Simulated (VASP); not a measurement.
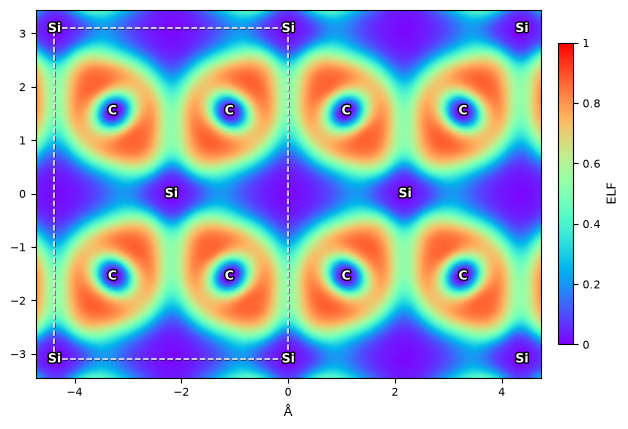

SiC$_{4}$. Electron localisation function on the (011̄) plane of the conventional cell.

Space group Im-3m; a cell that goes back to a database of computed crystals (as listed there, or changed since), not necessarily the ambient phase; a generated structure, not necessarily the stable one.

The calculation used VASP 6.6.1, Kohn-Sham DFT of a periodic cell, PBE, VASP PAW PBE potentials, recommended.

In a PAW calculation such maps are meaningful between the atoms, not at the nuclei.

**Describe what can be read from this map.**

- The plane passes through Si and C nuclei.
- Si–C (1.90 Å): the ELF peaks at about 0.90 between the atoms.

Cost: the PBE single point behind this (5 atoms in its input) took 19 s of wall time on one MPI rank of Intel Xeon Platinum 8559C (Emerald Rapids). The host was shared with other jobs, which can slow a run.
